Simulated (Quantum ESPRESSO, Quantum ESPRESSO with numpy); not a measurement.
## GaAs (6H polytype, cell built by hand): Seebeck coefficient, 300 K against p-type doping, fitted and tested on a withheld row

System: GaAs (6H polytype, cell built by hand), 6 Ga and 6 As in the cell, space group P6_3mc. Cell as run: a = 3.995, b = 3.995, c = 19.629 Å, angles 90.0, 90.0, 120.0°, 12 atoms. From the study “Band extrema and thermoelectric coefficients of GaAs (6H polytype, cell built by hand)”.

Method: DFT PBEsol, scalar-relativistic, plane waves, GBRV ultrasoft pseudopotentials (Quantum ESPRESSO 7.5). Settings shared by all rows: cutoff 45 Ry. Semilocal functionals usually give gaps that are too small, and light masses that are too light along with them. Spin–orbit coupling is left out, which can shift and split bands of the heavier elements. The cell was built by hand with ideal stacking and relaxed free-standing, without a substrate.

Mean of the diagonal.

The table, with one value held back:

```csv
p-type doping (cm⁻³),"Seebeck coefficient, 300 K (μV/K)"
1.000e17,702.3
1.000e18,504.6
3.000e18,410.0
1.000e19,?
3.000e19,213.6
1.000e20,120.3
3.000e20,62.3
1.000e21,29.7
```

Fit the rows given and predict the Seebeck coefficient, 300 K at p-type doping = 1.000e19 cm⁻³.

**Law.** For a non-degenerate semiconductor the Seebeck coefficient moves by (k/e) ln 10 = 198 μV/K for each decade of carriers, a straight line in log10 n. Only rows with |S| over 200 μV/K (a picked bound, near the onset of degeneracy) and past any maximum of |S| are used. In symbols, S = c0 + c1 log10 n, with Seebeck coefficient, 300 K in μV/K.

**Fit.** Least squares on 4 rows: the means are 18.2385 for log10 n and 457.625 for the value; the sums about the means are Sxx = 3.18153 and Sxy = -627.817. So c1 = Sxy/Sxx = -197.332 and c0 = 457.625 − c1 × 18.2385 = 4056.66.

```csv
p-type doping (cm⁻³),log10 n,computed,fit,computed − fit
1.000e17,17,702.3,702.02,0.28
1.000e18,18,504.6,504.68,-0.08
3.000e18,18.477,410.0,410.56,-0.56
3.000e19,19.477,213.6,213.22,0.38
```

The slope is -197 μV/K a decade, 99 % of the non-degenerate 198.

**Prediction.** At p-type doping = 1.000e19 cm⁻³, log10 n = 19, so the law predicts 307.35 μV/K. The computed value is 306.6 μV/K, 0.75 below the prediction (0.2 % of it). The row lies between fitted rows, so this is an interpolation. The miss is 2 times the rms residual of the fit, 0.37.

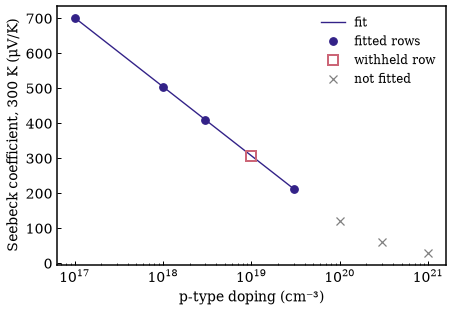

The rows, the fitted law and the withheld row.

Wall times in the study that this comes from, which may hold more runs than are used here (Quantum ESPRESSO's pw.x, PBEsol, GaAs, 12 atoms, cutoff 45 Ry), all on 4 MPI ranks of Arm Neoverse V1, shared host:

| run | k-mesh | dense mesh | runs | wall time |
| --- | --- | --- | --- | --- |
| SCF | 6×6×1 | – | 1 | 73 s |
| cell relaxation | 9×9×2 | – | 1 | 29 min |
| SCF | 9×9×2 | – | 1 | 4.1 min |
| states at fixed density | 12×12×4 | 12×12×4 | 1 | 5.7 min |
| bands at fixed density | – | – | 4 | 1.8 to 17 min each |

Each time is that of one step. Some steps read the files of earlier runs, which need not all be listed here.

[Launcher and loader lines and one remark on files are left out of these logs.]

[Logs are printed without paths, hosts, clocks, repeated set-up lines and the standing remarks that a program may print on its own settings, such as how far it seeks lower states.]

[Hosts, paths, dates, database ids (printed as entryN), source tags and the programs' standing remarks are cut or masked in the printed files.]
